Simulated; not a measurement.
# 2H-VSe2 monolayer in a perpendicular field, part 2 of 3

What dipole does a perpendicular field induce in the 2H-VSe2 monolayer, and does the gap follow? A positive field points along +c.

Plane-wave DFT, PBE-D3(BJ), built-in PAW (set soft_1); PAW set soft_1.

So far. Step 2 (Relaxation): The lattice constant a goes from 3.330 to 3.294 Å.

## Step 3: Atoms held, field 0

A sawtooth potential applies the field, turning back in the middle of the vacuum. With the dipole correction the typed value is the field outside the slab. The induced dipole is small, so the SCF threshold is tight.

The cell differs from the one that the last finished run ended in (c 37.992 → 21.205 Å).

Input file input.yaml:

```yaml
crystal:
  lattice:
    - [3.2941238272, 0.0, 0.0]
    - [-1.6470619136, 2.8527949176, 0.0]
    - [0.0, 0.0, 21.2048737561]
  atoms:
    - { symbol: Se, position: [0.3333333333, 0.6666666667, 0.4244307277], spin: -0.04 }
    - { symbol: V, position: [0.0, 0.0, 0.5], spin: 0.88 }
    - { symbol: Se, position: [0.3333333333, 0.6666666667, 0.5755692723], spin: -0.04 }
magnetization:
  spin_polarized: true
kpoints:
  mp_grid: { grid: [18, 18, 1] }
  band_path:
    path: [[0, 0, 0], [0.5, 0, 0], [0.33333333, 0.33333333, 0], [0, 0, 0]]
    npoints: 16
hamiltonian:
  xc: pbe
  dispersion: d3bj
  pseudopotentials: { kind: paw, paw: { folder: soft_1 } }
scf:
  occupations: { method: fermi_dirac, width: 0.02585 }
  convergence: { dr2_threshold: 1.0e-10 }
efield:
  axis: 3
  dipole_correction: true
  ramp_position: 0.97
  ramp_width: 0.06
  amplitude: 0
output:
  dos: { projected: true, e_range: [-6, 5] }
  write_potential: true
  write_density: true
  volumetric_format: npy
  elf: true
```

On the command line:

```
dft run input.yaml --threads 2 --pin off --max-ram 3072MiB --backend cpu --events-out ev --progress --plain --runs-dir out
```

Numbers of over 12 decimals in the logs are rounded to 6 here.

The log of the run:

```text
[...]
Crystal: 3 atoms, lattice volume = 199.272 Å³
Basis set: ecut = 420 eV, 3983 PW (Γ)
Bands: 28, of which v1, the nominal top of the filled ones, is band 23 counted from 1 (22 counted from 0)
Symmetry: 6 space group operations
k-points: 37 of 324 (time reversal used)
[...]
Starting moments: Σ|m| = 0.96 μB on 3 of 3 sites
[...]
SCF iter   1: F=—  HF=-13853.148166 eV  |F-HF|=—  |Δ(HF+E_count)|=         —  Δρ=1.49e-2 (↑1.49e-2 ↓9.95e-3)  dr2=1.51e0  dr2_m=9.97e-2  M=0.491 μB ∫|m|=0.565 μB  β_m=0.78  ethr=3.10e-3  p=0.000 e·Å  D=1.04e-14 V/Å  ΔV_dip=-0.00 eV  dr2_dipole=7.52e-13  V_vac-E_F(+/−)=6.17/6.17 eV  ⟨swp⟩=9.6  Hψ=10442  notcnv=0
[...]
efield: sawtooth ramp at fractional position 0.9700 (set: `efield.ramp_position`, or a place that a band, a saddle search or an elastic batch's reference lends), width 0.0600; the density the first Hamiltonian is built on has a dipole p = 0.000 e·Å; the dipole correction subtracts the counter field D = 1.04e-14 V/Å, which shifts the + side's vacuum level by -0.00 eV against the − side's; the planar-averaged density in the ramp window peaks in size at 8.5e-7 e/Å³
[...]
SCF iter   2: F=—  HF=-13853.190494 eV  |F-HF|=—  |Δ(HF+E_count)|=   4.23e-2  Δρ=6.42e-3 (↑6.42e-3 ↓5.97e-3)  dr2=3.11e-1  dr2_m=3.69e-3  M=0.539 μB ∫|m|=0.591 μB  β_m=0.40  ethr=3.10e-3  p=0.000 e·Å  D=2.70e-5 V/Å  ΔV_dip=-0.00 eV  dr2_dipole=3.12e-8  V_vac-E_F(+/−)=5.54/5.54 eV  ⟨swp⟩=2.0  Hψ=3328  notcnv=0  defer=74
density mixer auto → msr1: a metal under ldos (density of states about μ 1.09 of a free-electron gas's, 14 screened modes)
SCF iter   3: F=—  HF=-13853.544318 eV  |F-HF|=—  |Δ(HF+E_count)|=   3.54e-1  Δρ=7.07e-3 (↑5.94e-3 ↓7.07e-3)  dr2=3.60e-2  dr2_m=6.60e-2  M=0.794 μB ∫|m|=0.872 μB  β_m=0.70  ethr=6.90e-4  p=0.000 e·Å  D=1.15e-5 V/Å  ΔV_dip=-0.00 eV  dr2_dipole=4.62e-9  V_vac-E_F(+/−)=5.21/5.21 eV  ⟨swp⟩=2.1  Hψ=2901  notcnv=0  defer=74
[...]
SCF iter  14: F=-13853.687844 eV  HF=-13853.687844 eV  |F-HF|=2.36e-11  |Δ(HF+E_count)|=  2.73e-11  Δρ=2.26e-8 (↑2.26e-8 ↓1.86e-8)  dr2=3.13e-12  dr2_m=5.88e-13  M=0.997 μB ∫|m|=1.265 μB  ethr=1.00e-12  p=0.000 e·Å  D=1.65e-8 V/Å  ΔV_dip=-0.00 eV  dr2_dipole=1.79e-14  V_vac-E_F(+/−)=5.40/5.40 eV  ⟨swp⟩=9.9  Hψ=6957  notcnv=0
SCF 1 converged in 14 iterations: F = -13853.687844 eV  dr2 = 3.13e-12
[...]
NSCF: frozen V_eff on 49 k-points
efield: sawtooth ramp at fractional position 0.9700 (kept from the solve that this one continues, or follows in the run), width 0.0600; the density the first Hamiltonian is built on has a dipole p = 0.000 e·Å; the dipole correction subtracts the counter field D = 1.65e-8 V/Å, which shifts the + side's vacuum level by -0.00 eV against the − side's; the planar-averaged density in the ramp window peaks in size at 1.3e-6 e/Å³
SCF converged after 14 iterations
Magnetization: 0.9972 μB (22.9986 up, 22.0014 down)
Absolute magnetization: 1.2630 μB (∫|ρ↑−ρ↓|, with the PAW one-centre terms)
[...]
Per-site moments (μB) at R_I (Å): [(-0.045580, 1.025864), (0.893714, 1.025864), (-0.045580, 1.025864)]
Free energy (F): -13853.687844 eV
[...]
Internal energy: -13853.687521 eV  (E = F + TS)
E sigma→0 (E₀):  -13853.687683 eV
Entropy (-TS):   -0.000323 eV (-0.108 meV/atom)
Fermi energy:    -0.731745 eV
Dipole field:    D = 0.000000 V/Å  (p = 0.000000 e·Å, saw-weighted, corrected)
Work function:   Φ+ = 5.4045 eV   Φ− = 5.4045 eV
Levels:          The Fermi level and band energies are counted from a zero that moves with the ramp; work functions are not
[...]
--- Band table (eV; the first three rows and the last of 74) ---
  k-point 0 ↑: bands = [... 19 lower, -2.3474, -1.4729, -1.4729, -0.8975, 2.0105, 2.0105, 2.0805, 2.0805, ... 1 higher]
  k-point 1 ↑: bands = [... 19 lower, -2.4024, -1.5294, -1.4680, -0.9093, 1.8373, 1.8636, 2.0055, 2.0419, ... 1 higher]
  k-point 2 ↑: bands = [... 19 lower, -2.3363, -1.6835, -1.4984, -0.9549, 1.4122, 1.4827, 1.8019, 2.1234, ... 1 higher]
  k-point 36 ↓: bands = [... 19 lower, -3.7882, -3.7654, -2.0578, 0.1268, 1.1979, 1.7045, 2.0121, 2.9447, ... 1 higher]
```

Run time: 43 s. Hardware: 2 threads of Arm Neoverse V1, shared host; peak memory 0.7 GiB; 84 s of CPU time.

In the SCF lines HF is the Harris–Foulkes energy and dr2 the Hartree energy of the density residual, in eV; the loop may stop once dr2 is under the threshold and the program's other checks hold. Hψ counts applications of the Hamiltonian.

Numbers from this step:

```
energy at zero smearing           : -13853.6877 eV
total moment                      : 0.9972 μB
site moments                      : -0.04558, 0.8937, -0.04558 μB
dipole along the normal           : 2.17e-7 e·Å
gap along the path                : 0.1318 eV
ionisation energy, upper face     : 5.454 eV
electron affinity, upper face     : 5.322 eV
gap, the smaller of path and mesh : 0.1318 eV
```

Running mean over a fixed 2.5 Å (it still follows the layers) of the planar mean; the ramp of the sawtooth is left out. Electron's electrostatic potential energy less the Fermi level against z:

```csv
z (Å),electron's electrostatic potential energy less the Fermi level (eV)
4,5.40
6,5.36
8,1.40
10,-6.59
12,-3.92
14,4.05
16,5.40
18,5.40
```

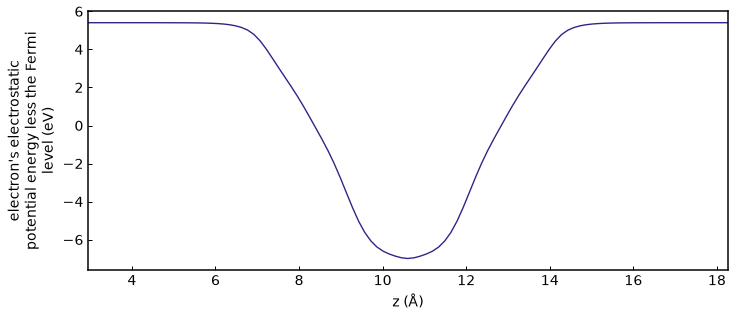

Electron's electrostatic potential energy less the Fermi level against z.

The density of states has structure finer than the step of the table below, so its rows give means over 0.5 eV, whole bins alone (the curve runs from -6 to 2.08 eV). Peaks (eV: height): total -4.35: 4.34, -3.49: 5.09, -3.22: 5.56, -1.40: 7.27, -1.26: 7.76, 1.25: 9.30, 2.02: 7.03; up -4.35: 2.78, -3.49: 3.73, -3.22: 2.86, -1.40: 6.34, -0.73: 2.33, -0.54: 3.02, 1.25: 9.30; down -4.24: 2.36, -3.22: 2.70, -1.92: 1.79, -1.26: 5.33, -1.07: 3.01, 0.40: 3.05, 2.02: 5.73.

The density of states by energy, zero at the Fermi level of the run, which the smearing sets inside the gap; means over each step; values in states/eV a cell:

```csv
energy (eV),total,up,down
-5.5,0.432,0.282,0.150
-5.0,1.45,0.844,0.604
-4.5,2.75,1.41,1.34
-4.0,1.74,0.791,0.950
-3.5,3.05,1.56,1.49
-3.0,1.78,0.905,0.879
-2.5,2.05,1.13,0.927
-2.0,2.62,1.31,1.31
-1.5,3.61,2.26,1.35
-1.0,3.88,1.52,2.36
-0.5,2.15,1.71,0.440
0.0,0.640,0.330,0.310
0.5,1.48,0.0208,1.46
1.0,1.68,1.44,0.244
1.5,1.90,1.90,0
```

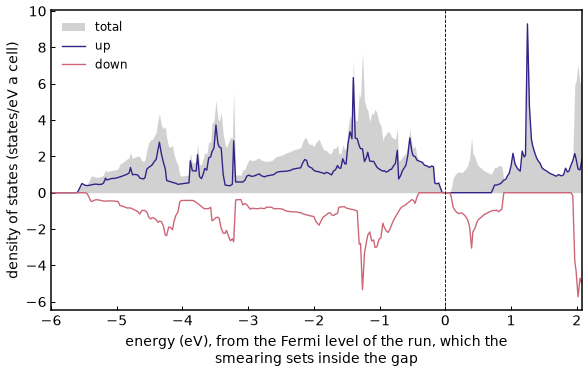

Density of states, plotted against energy. Down spins are drawn negative.

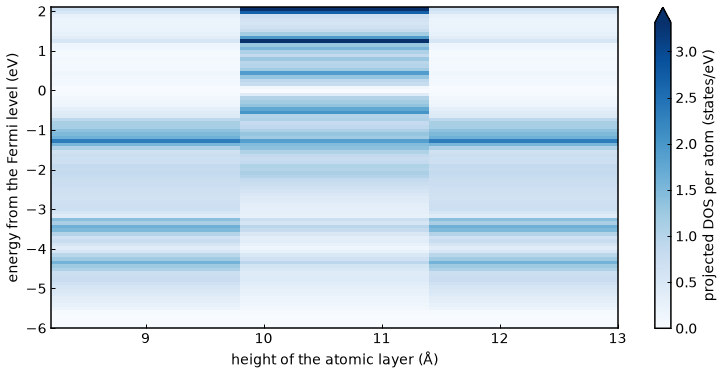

Projected DOS per atom over height of the atomic layer and energy from the Fermi level. Layers: Se V Se from below.

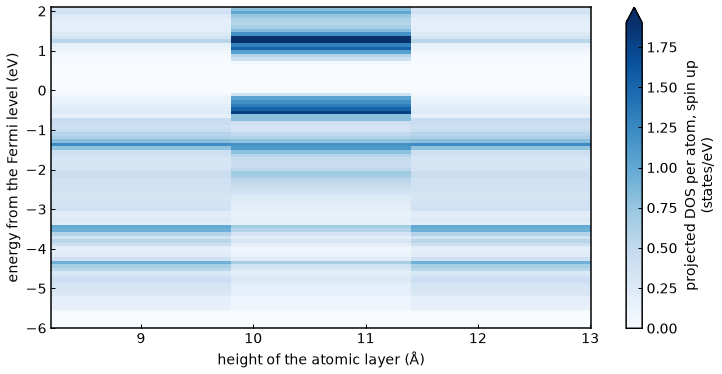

Projected DOS per atom, spin up over height of the atomic layer and energy from the Fermi level. Layers: Se V Se from below.

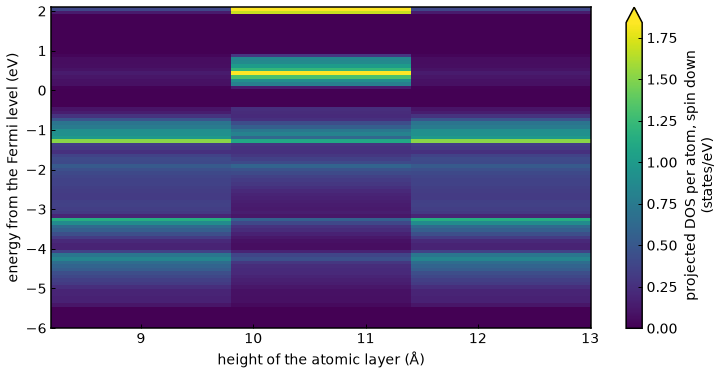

Projected DOS per atom, spin down over height of the atomic layer and energy from the Fermi level. Layers: Se V Se from below.

Deep bands are left out, so band numbers here count from the lowest band kept and differ from the log's. Electronic bands along the path, in eV, zero at the Fermi level of the run, which the smearing sets inside the gap; # counts the bands kept:

```csv
point,up #5,up #6,up #7,up #8,down #4,down #5,down #6,down #7
Γ,-0.74,-0.74,-0.17,2.74,-1.14,-0.41,-0.41,0.87
M,-1.41,-0.76,-0.69,1.00,-1.91,-1.28,-0.63,0.11
K,-3.06,-1.50,-0.05,0.70,-3.06,-3.03,-1.33,0.86
Γ,-0.74,-0.74,-0.17,2.74,-1.14,-0.41,-0.41,0.87
```

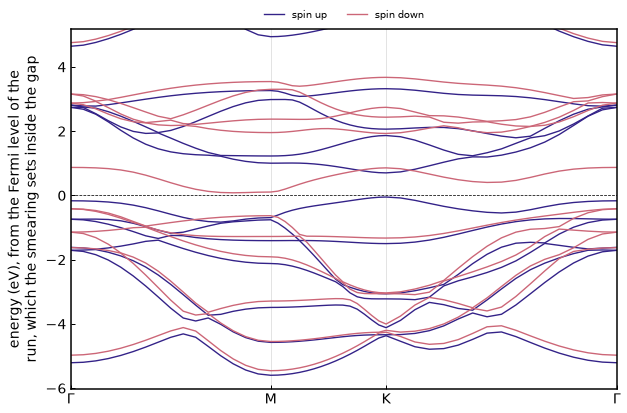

Electronic bands along the path; the two colours are the two spins.

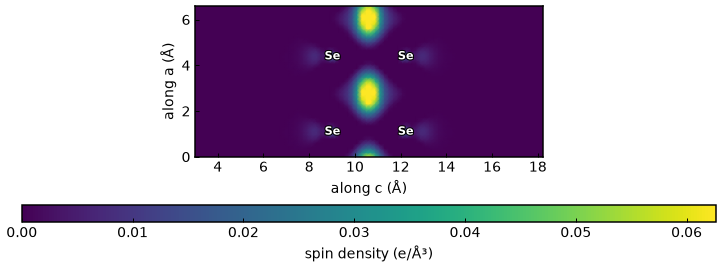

Spin density in the ca plane at fractional y = 0.667, with atoms of Se within 0.2 Å of it. The far vacuum is left out of the map.

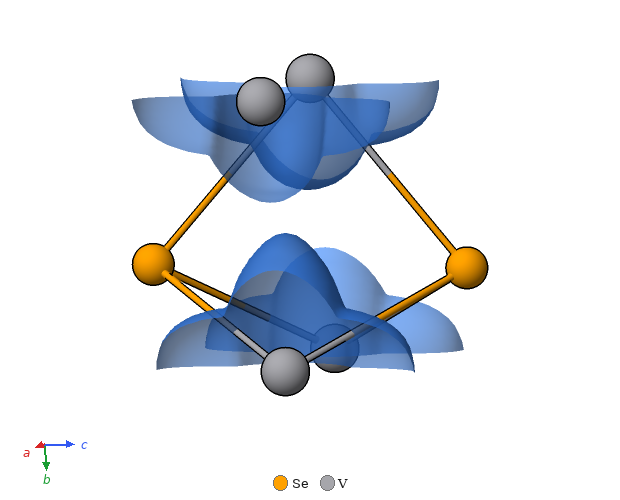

Surface of spin density = 0.038 e/Å³, which holds about 70 % of the integral of its size. Bonds to atoms that aren't drawn are left out.

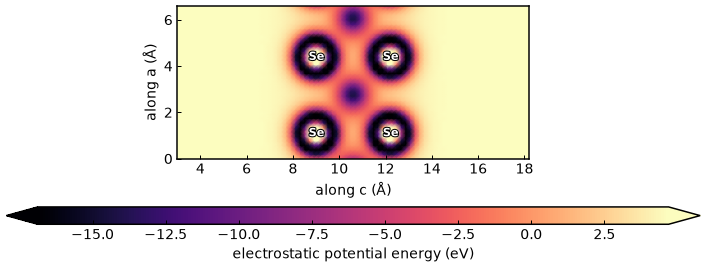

Electrostatic potential energy in the ca plane at fractional y = 0.667, with atoms of Se within 0.2 Å of it. With pseudopotentials it is smooth inside the atoms' cores, unlike the true potential. The far vacuum is left out of the map.

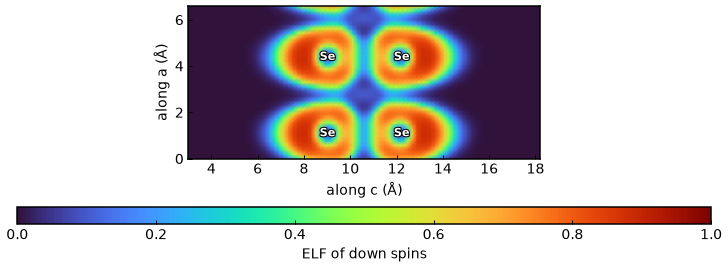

ELF of down spins in the ca plane at fractional y = 0.667, with atoms of Se within 0.2 Å of it. It is the smooth field of the valence electrons, not physical close to the nuclei. The far vacuum is left out of the map.

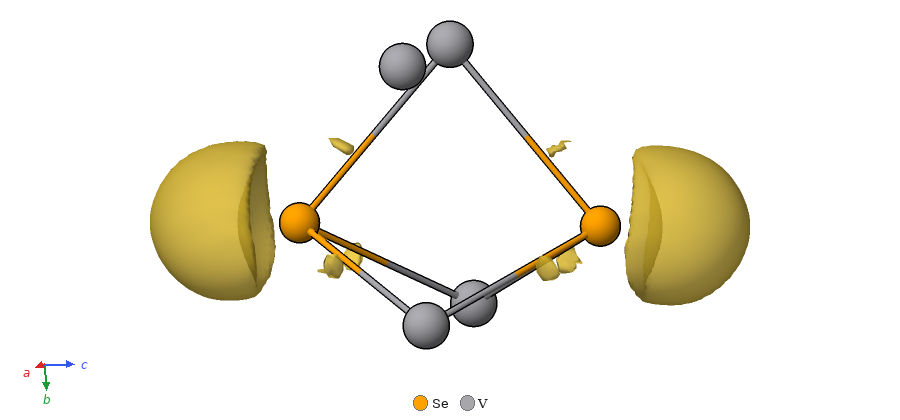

Surface of ELF of down spins = 0.8. Bonds to atoms that aren't drawn are left out.

The gap is 0.13 eV, with the valence edge 5.45 eV and the conduction edge 5.32 eV under the upper vacuum level.

(Continued in part 3 of 3.)

[Logs are printed without paths, hosts, clocks, repeated set-up lines and the standing remarks that a program may print on its own settings, such as how far it seeks lower states.]

[Hosts, paths, dates, database ids (printed as entryN), source tags and the programs' standing remarks are cut or masked in the printed files.]

[Maps of the electrostatic potential energy from the program leave out the sawtooth potential of an applied field or a dipole correction, so their vacuum need not be flat; planar profiles and work functions include it.]
